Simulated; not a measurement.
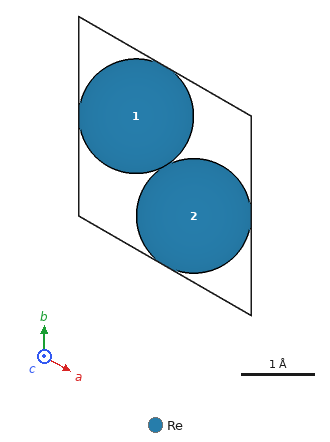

The structure as given in the input (spheres-only view of the cell of the calculation, along the c axis; atoms are numbered from 1 in the order of the input).

## Re: single-point calculation

The run: single-point calculation of Re (P6₃/mmc, 2 atoms in the cell). Method and program: DFT, PBE, plane waves, PAW, spin-orbit coupling.

Figures and captions count atoms from 1; the log counts them from 0 in places.

The program's output
```
Engine: dft, x86_64-unknown-linux-gnu
Pseudopotentials: kind: paw_fr
Pseudopotential: Re, paw_fr, valence charge 15, recommended cutoff 420 eV (normal), Re.paw#standard-fr
Functional definition: PBE
  parameter kappa = 0.804
  parameter beta = 0.06672455060314922
  exchange = pbe_x(kappa = kappa, mu = beta*pi^2/3)
  correlation = pbe_c(beta = beta)
non-collinear run that drives no moment, with spin-orbit: no starting moment large enough to seed its density (crystal.atoms[].spin), no starting occupations that ask for one, no magnetisation constraint and no magnetic field, so the semilocal B_xc is pinned to zero
Crystal: 2 atoms, lattice volume = 29.406 Å³
Basis set: ecut = 420 eV, 573 PW (Γ), exchange–correlation on 40×40×60 points (8 copies of the dense FFT grid, shifted against one another)
Bands: 38, of which v1, the nominal top of the filled ones, is band 30 counted from 1 (29 counted from 0)
Symmetry: 24 space group operations + 24 with time reversal
Magnetic group: BNS 194.264 (UNI 1494), of the structure as read, at distance tolerance 3.1e-5 Å
k-points: 56 of 600
Projection manifold: j_resolved (fully-relativistic pseudo-atomic orbitals)
Non-local potential: Re, projectors of the file, l = 0: 3, l = 1: 4, l = 2: 4, l = 3: 2
PAW form: soft (Blöchl's): semilocal exchange-correlation on the pseudo side does not see the compensation charge
PAW one-centre angular grid: Re, 590 points (default); XC on 64 Gauss nodes
Initial density: superposition of atomic densities (chi_scale 0.1, normalization cell)
Initial wavefunctions: pseudopotential atomic-orbital guess
Functional: x = pbe(κ = 0.804, μ = 0.2195149727645171), c = pbe(β = 0.06672455060314922)
SCF iter   1: F=—  HF=-21790.351686 eV  |F-HF|=—  |Δ(HF+E_count)|=         —  Δρ=6.04e-2  dr2=9.91e-1  dr2_m=0.00e0 (ungated)  ethr=3.10e-3  |M|=0.00e0 ∫|m|=0.00e0 μB  |m|>n=0.0e0 m-floor=0.0e0 τ_xc=0.0e0  β_m=0.90  ⟨swp⟩=5.6  Hψ=4658  notcnv=0  defer=10
preconditioner: auto → none  [metal: Δε(μ)=0.062 eV  Ē_g=6.442 eV  σ=0.050 eV  W_gap=0.46  n_scr=8 (ndim 8)  ℏωp=25.6 eV  f_vac=0.000  D(μ)=1.19/eV (n_scr^D=8)  sad-step TF]
SCF iter   2: F=—  HF=-21789.985278 eV  |F-HF|=—  |Δ(HF+E_count)|=   3.66e-1  Δρ=1.43e-2  dr2=3.92e-2  dr2_m=0.00e0 (ungated)  ethr=3.10e-3  |M|=0.00e0 ∫|m|=0.00e0 μB  |m|>n=0.0e0 m-floor=0.0e0 τ_xc=0.0e0  β_m=0.90  ⟨swp⟩=2.3  Hψ=1935  notcnv=0  defer=130  κ⁻¹=1.0e0(r=1)
SCF iter   3: F=—  HF=-21789.981662 eV  |F-HF|=—  |Δ(HF+E_count)|=   3.62e-3  Δρ=9.04e-4  dr2=1.48e-4  dr2_m=0.00e0 (ungated)  ethr=1.31e-4  |M|=0.00e0 ∫|m|=0.00e0 μB  |m|>n=0.0e0 m-floor=0.0e0 τ_xc=0.0e0  β_m=0.90  ⟨swp⟩=2.1  Hψ=1571  notcnv=0  defer=130  κ⁻¹=4.7e-3(r=2)
SCF iter   4: F=—  HF=-21789.981780 eV  |F-HF|=—  |Δ(HF+E_count)|=   1.19e-4  Δρ=1.57e-4  dr2=6.29e-6  dr2_m=0.00e0 (ungated)  ethr=4.94e-7  |M|=0.00e0 ∫|m|=0.00e0 μB  |m|>n=0.0e0 m-floor=0.0e0 τ_xc=0.0e0  β_m=0.90  ⟨swp⟩=2.1  Hψ=1805  notcnv=0  defer=130  κ⁻¹=7.1e-5(r=3)
SCF iter   5: F=—  HF=-21789.981778 eV  |F-HF|=—  |Δ(HF+E_count)|=   2.30e-6  Δρ=2.59e-5  dr2=1.32e-7  dr2_m=0.00e0 (ungated)  ethr=2.10e-8  |M|=0.00e0 ∫|m|=0.00e0 μB  |m|>n=0.0e0 m-floor=0.0e0 τ_xc=0.0e0  β_m=0.90  ⟨swp⟩=2.2  Hψ=1546  notcnv=0  defer=130  κ⁻¹=2.0e-6(r=4)
SCF iter   6: F=-21789.981778 eV  HF=-21789.981778 eV  |F-HF|=7.28e-12  |Δ(HF+E_count)|=   2.23e-8  Δρ=2.77e-6  dr2=7.31e-10  dr2_m=0.00e0 (ungated)  ethr=3.33e-10  |M|=0.00e0 ∫|m|=0.00e0 μB  |m|>n=0.0e0 m-floor=0.0e0 τ_xc=0.0e0  ⟨swp⟩=11.6  Hψ=6463  notcnv=0
SCF 1 converged in 6 iterations: F = -21789.981778 eV  dr2 = 7.31e-10
  greatest PAW one-centre occupation: 1.000 electrons in one spin orbital (limit 2), on the Re atom at site 1 (counted from 0), in its partial waves of l = 0
SCF converged after 6 iterations
Stability not checked: this state was not tested for a lower state beside it, because the mixer in use, unlike msr1, does not test its closes by its own steps (another_mixer; see scf.mixing.algorithm and scf.lower_state_search)
Magnetization: |M| = 0.0000 μB,  M = (+0.0000, +0.0000, +0.0000) μB
Absolute magnetization: 0.0000 μB (∫|m|)
  site 0: m = (+0.0000, +0.0000, +0.0000) μB, |m| = 0.0000 μB  (R = 1.13 Å)
  site 1: m = (+0.0000, +0.0000, +0.0000) μB, |m| = 0.0000 μB  (R = 1.13 Å)
Free energy (F): -21789.981778 eV
Harris-Foulkes:  -21789.981778 eV  (|F-HF|=7.28e-12)
Internal energy: -21789.980494 eV  (E = F + TS)
E sigma→0 (E₀):  -21789.981136 eV
Entropy (-TS):   -0.001284 eV (-0.642 meV/atom)
Fermi energy:    24.014111 eV
--- Per-component energies (eV) ---
  E_band       = -149.032490
  E_kinetic    = 1082.562987
  E_local      = -1510.613318  (includes V_loc(G=0)·N_el)
  E_nonlocal   = 84.756454
  E_hartree    = 542.966794
  E_xc         = -806.492968
  E_vxc        = -608.225406  (∫ρ·V_xc dr)
  E_paw        = -17363.596222  (= ΣΔE_a)
  E_vpaw       = -283.446056  (= ΣTr[D̂ρ^β])
  E_aug_tail   = -0.000147  (compensation charges beyond the density's cutoff)
  E_ewald      = -3819.564074
  E_smearing   = -0.001284  (= −TS)
  E_closure    = 0.000000  (closes the sum)
  Σ components = -21789.981778   (vs F -21789.981778, Δ=0.00e0)
--- Forces (eV/Å), atoms counted from 1 ---
  atom   1  Re    -0.00000000    -0.00000000     0.00000000
  atom   2  Re     0.00000000     0.00000000     0.00000000
  max |Σ_I F_I| component: 4.63e-18 eV/Å
--- Stress (GPa, compression-positive) ---
        6.874261      -0.000000       0.000000
       -0.000000       6.874261       0.000000
        0.000000       0.000000       6.864674
  P = ⅓ Tr σ = 6.8711 GPa (68.711 kbar)
--- Band table (eV; the first three rows and the last of 56) ---
  k-point 0: bands = ["-55.5718", "-55.5718", "-55.4465", "-55.4465", "-25.4624", "-25.4624", "-25.1279", "-25.1279", "-14.9846", "-14.9846", "-14.1146", "-14.1146", "-13.9018", "-13.9018", "-13.8921", "-13.8921", "14.1694", "14.1694", "17.3956", "17.3956", "22.1023", "22.1023", "22.3403", "22.3403", "22.8115", "22.8115", "22.8520", "22.8520", "23.6615", "23.6615", "24.1653", "24.1653", "24.5309", "24.5309", "24.5400", "24.5400", "27.1703", "27.1703"]
  k-point 1: bands = ["-55.5635", "-55.5635", "-55.4550", "-55.4550", "-25.4396", "-25.4396", "-25.1499", "-25.1499", "-14.9177", "-14.9177", "-14.1005", "-14.1005", "-13.9723", "-13.9723", "-13.9163", "-13.9163", "14.5002", "14.5002", "17.4074", "17.4074", "22.0025", "22.0025", "22.1369", "22.1369", "22.6631", "22.6631", "22.7024", "22.7024", "23.3756", "23.3756", "23.7420", "23.7420", "24.6255", "24.6255", "24.9195", "24.9195", "27.2525", "27.2525"]
  k-point 2: bands = ["-55.5407", "-55.5407", "-55.4781", "-55.4781", "-25.3776", "-25.3776", "-25.2103", "-25.2103", "-14.7306", "-14.7306", "-14.1856", "-14.1856", "-14.0619", "-14.0619", "-13.9555", "-13.9555", "15.3984", "15.3984", "17.2552", "17.2552", "21.7432", "21.7432", "21.9178", "21.9178", "22.2145", "22.2145", "22.3525", "22.3525", "22.5091", "22.5091", "23.0146", "23.0146", "25.5771", "25.5771", "25.8147", "25.8147", "27.1545", "27.1545"]
  k-point 55: bands = ["-55.4255", "-55.4255", "-55.4255", "-55.4255", "-25.5143", "-25.5143", "-25.5088", "-25.5088", "-15.0596", "-15.0596", "-14.8007", "-14.8007", "-14.5557", "-14.5557", "-14.2981", "-14.2981", "19.1617", "19.1617", "19.3047", "19.3047", "20.3746", "20.3746", "20.5480", "20.5480", "21.7414", "21.7414", "21.8169", "21.8169", "23.8453", "23.8453", "24.3316", "24.3316", "27.5482", "27.5482", "27.6290", "27.6290", "32.6363", "32.6363"]
```

File rho_z.tsv
```
# z_ang	rho[e/angstrom^3]	m_x[e/angstrom^3]	m_y[e/angstrom^3]	m_z[e/angstrom^3]	m_norm[e/angstrom^3]
# format = dft-planar-average/11
# lattice	2.759999239	0.000000000	0.000000000
# lattice	-1.379999619	2.390229455	0.000000000
# lattice	0.000000000	0.000000000	4.457398771
# sites	2
# site	75	-0.000000000	1.593486304	3.343049078
# site	75	1.379999619	0.796743152	1.114349693
0.000000	3.789456e-1	0.000000e0	0.000000e0	0.000000e0	0.000000e0
0.148580	4.045568e-1	0.000000e0	0.000000e0	0.000000e0	0.000000e0
0.297160	4.995389e-1	0.000000e0	0.000000e0	0.000000e0	0.000000e0
0.445740	7.021984e-1	0.000000e0	0.000000e0	0.000000e0	0.000000e0
0.594320	1.019285e0	0.000000e0	0.000000e0	0.000000e0	0.000000e0
0.742900	1.377683e0	0.000000e0	0.000000e0	0.000000e0	0.000000e0
0.891480	1.659605e0	0.000000e0	0.000000e0	0.000000e0	0.000000e0
1.040060	1.799263e0	0.000000e0	0.000000e0	0.000000e0	0.000000e0
1.188640	1.799263e0	0.000000e0	0.000000e0	0.000000e0	0.000000e0
1.337220	1.659605e0	0.000000e0	0.000000e0	0.000000e0	0.000000e0
1.485800	1.377683e0	0.000000e0	0.000000e0	0.000000e0	0.000000e0
1.634380	1.019285e0	0.000000e0	0.000000e0	0.000000e0	0.000000e0
1.782960	7.021984e-1	0.000000e0	0.000000e0	0.000000e0	0.000000e0
1.931539	4.995389e-1	0.000000e0	0.000000e0	0.000000e0	0.000000e0
2.080119	4.045568e-1	0.000000e0	0.000000e0	0.000000e0	0.000000e0
2.228699	3.789456e-1	0.000000e0	0.000000e0	0.000000e0	0.000000e0
2.377279	4.045568e-1	0.000000e0	0.000000e0	0.000000e0	0.000000e0
2.525859	4.995389e-1	0.000000e0	0.000000e0	0.000000e0	0.000000e0
2.674439	7.021984e-1	0.000000e0	0.000000e0	0.000000e0	0.000000e0
2.823019	1.019285e0	0.000000e0	0.000000e0	0.000000e0	0.000000e0
2.971599	1.377683e0	0.000000e0	0.000000e0	0.000000e0	0.000000e0
3.120179	1.659605e0	0.000000e0	0.000000e0	0.000000e0	0.000000e0
3.268759	1.799263e0	0.000000e0	0.000000e0	0.000000e0	0.000000e0
3.417339	1.799263e0	0.000000e0	0.000000e0	0.000000e0	0.000000e0
3.565919	1.659605e0	0.000000e0	0.000000e0	0.000000e0	0.000000e0
3.714499	1.377683e0	0.000000e0	0.000000e0	0.000000e0	0.000000e0
3.863079	1.019285e0	0.000000e0	0.000000e0	0.000000e0	0.000000e0
4.011659	7.021984e-1	0.000000e0	0.000000e0	0.000000e0	0.000000e0
4.160239	4.995389e-1	0.000000e0	0.000000e0	0.000000e0	0.000000e0
4.308819	4.045568e-1	0.000000e0	0.000000e0	0.000000e0	0.000000e0
```

File v_z.tsv
```
# z_ang	v_es[eV]	v_tot[eV]	b_x[eV]	b_y[eV]	b_z[eV]
# format = dft-planar-average/11
# xc	pbe
# density_cutoff_ev	1680
# datasets	Re=:simpson_from_first_knot:soft
# lattice	2.759999239	0.000000000	0.000000000
# lattice	-1.379999619	2.390229455	0.000000000
# lattice	0.000000000	0.000000000	4.457398771
# sites	2
# site	75	-0.000000000	1.593486304	3.343049078
# site	75	1.379999619	0.796743152	1.114349693
0.000000	2.180188e1	1.025611e1	0.000000e0	0.000000e0	0.000000e0
0.148580	2.100834e1	9.318150e0	0.000000e0	0.000000e0	0.000000e0
0.297160	1.831879e1	6.103844e0	0.000000e0	0.000000e0	0.000000e0
0.445740	1.397816e1	7.487518e-1	0.000000e0	0.000000e0	0.000000e0
0.594320	9.146943e0	-5.532217e0	0.000000e0	0.000000e0	0.000000e0
0.742900	4.815812e0	-1.139297e1	0.000000e0	0.000000e0	0.000000e0
0.891480	1.571664e0	-1.585609e1	0.000000e0	0.000000e0	0.000000e0
1.040060	-1.802870e-1	-1.826978e1	0.000000e0	0.000000e0	0.000000e0
1.188640	-1.802870e-1	-1.826978e1	0.000000e0	0.000000e0	0.000000e0
1.337220	1.571664e0	-1.585609e1	0.000000e0	0.000000e0	0.000000e0
1.485800	4.815812e0	-1.139297e1	0.000000e0	0.000000e0	0.000000e0
1.634380	9.146943e0	-5.532217e0	0.000000e0	0.000000e0	0.000000e0
1.782960	1.397816e1	7.487518e-1	0.000000e0	0.000000e0	0.000000e0
1.931539	1.831879e1	6.103844e0	0.000000e0	0.000000e0	0.000000e0
2.080119	2.100834e1	9.318150e0	0.000000e0	0.000000e0	0.000000e0
2.228699	2.180188e1	1.025611e1	0.000000e0	0.000000e0	0.000000e0
2.377279	2.100834e1	9.318150e0	0.000000e0	0.000000e0	0.000000e0
2.525859	1.831879e1	6.103844e0	0.000000e0	0.000000e0	0.000000e0
2.674439	1.397816e1	7.487518e-1	0.000000e0	0.000000e0	0.000000e0
2.823019	9.146943e0	-5.532217e0	0.000000e0	0.000000e0	0.000000e0
2.971599	4.815812e0	-1.139297e1	0.000000e0	0.000000e0	0.000000e0
3.120179	1.571664e0	-1.585609e1	0.000000e0	0.000000e0	0.000000e0
3.268759	-1.802870e-1	-1.826978e1	0.000000e0	0.000000e0	0.000000e0
3.417339	-1.802870e-1	-1.826978e1	0.000000e0	0.000000e0	0.000000e0
3.565919	1.571664e0	-1.585609e1	0.000000e0	0.000000e0	0.000000e0
3.714499	4.815812e0	-1.139297e1	0.000000e0	0.000000e0	0.000000e0
3.863079	9.146943e0	-5.532217e0	0.000000e0	0.000000e0	0.000000e0
4.011659	1.397816e1	7.487518e-1	0.000000e0	0.000000e0	0.000000e0
4.160239	1.831879e1	6.103844e0	0.000000e0	0.000000e0	0.000000e0
4.308819	2.100834e1	9.318150e0	0.000000e0	0.000000e0	0.000000e0
```

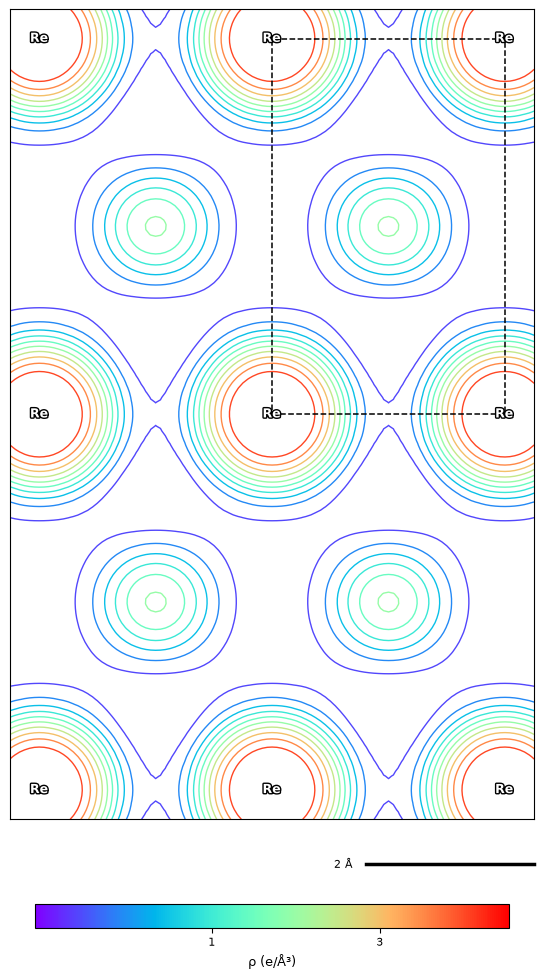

Valence charge density (pseudo) on the (010) plane of the conventional cell. Re–Re (2.76 Å): ρ at the midpoint is about 0.42 e/Å³. Away from the nuclei the density in this plane falls to 0.32 e/Å³ at its lowest. The fields are those of the smooth PAW valence density.

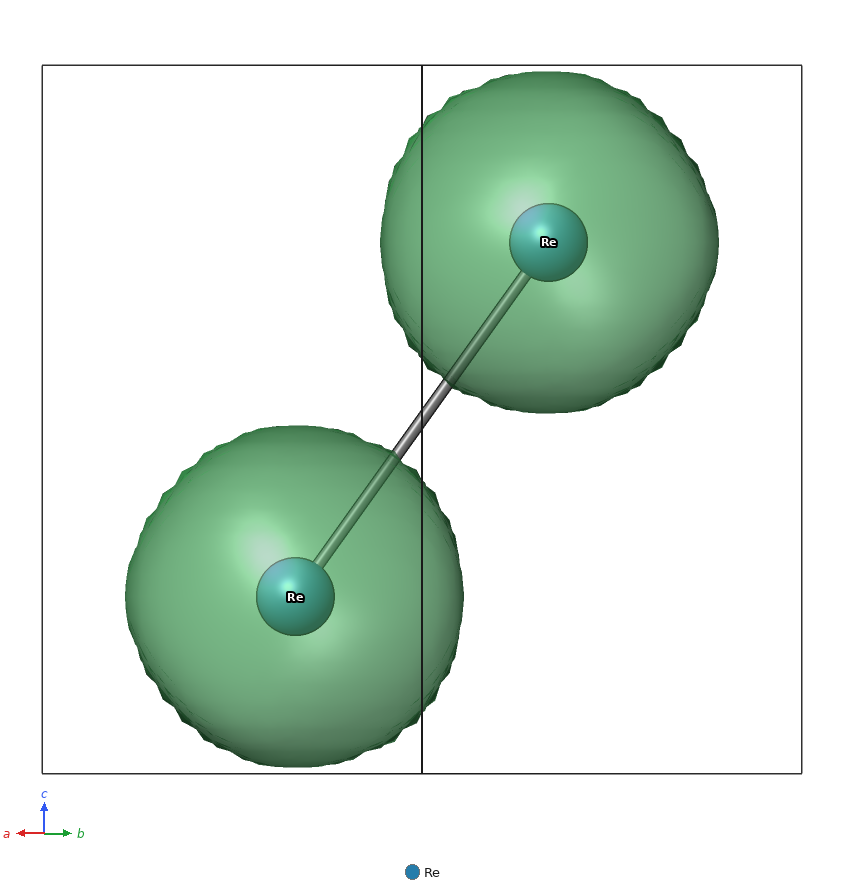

Isosurface of the valence pseudo-density at 0.6 e/Å³ (green), seen along [110]. Sticks mark near contacts. The outline is the cell set on symmetry axes. At this value the density breaks into separate islands; it holds about 75 % of the electrons treated as valence (semicore included). It is pinched off along the Re–Re (2.74 Å) contacts. On the grid the lowest density along these lines, outside the cores, is 0.44 e/Å³ (Re–Re, 2.74 Å).

This output came from the following input.

Input
```yaml
crystal:
  lattice:
    - [2.759999238892, 2.886748664981e-11, 0.0]
    - [-1.379999619471, 2.390229455292, 0.0]
    - [0.0, 0.0, 4.4573987709]
  atoms:
    - { symbol: Re, position: [0.3333333333333, 0.6666666666667, 0.75] }
    - { symbol: Re, position: [0.6666666666667, 0.3333333333333, 0.25] }
basis:
  ecutwfc: 420
  ecutrho_ratio: 4
kpoints:
  mp_grid: { grid: [10, 10, 6] }
hamiltonian:
  xc: pbe
scf:
  occupations: { method: gaussian, width: 0.05 }
  mixing: { algorithm: anderson, beta: 0.9 }
output:
  forces: true
  stress: true
  write_density: true
  write_potential: true
  elf: true
  volumetric_format: npy
magnetization:
  noncollinear: true
  spin_orbit: true
```

Command:
```bash
dft run input.yaml --threads 4 --pin off --max-ram 9216MiB --backend cpu --events-out ev --progress --plain --runs-dir out
```

Results in brief

```tsv
quantity	value
outcome	converged
space group (tolerance 0.01 Å)	P6₃/mmc (194)
electrons treated	30
free energy	−21789.9818 eV
Fermi energy	24.014 eV
net moment of the cell	0.00 μB
integrated absolute moment	0.00 μB
pressure	6.87 GPa
largest force (length of the vector)	under 0.001 eV/Å
hardware	4 threads of Intel Xeon @ 2.50GHz (Skylake/Cascade Lake), 189 GiB of memory available, shared host
wall time	10 s (CPU time 26 s)
peak memory	0.5 GiB
```

Notes

Settings chosen away from the usual ones: scf.mixing.algorithm = "anderson", scf.mixing.beta = 0.9. The cell is under a pressure of 6.9 GPa at this level, so it is not at its equilibrium volume.
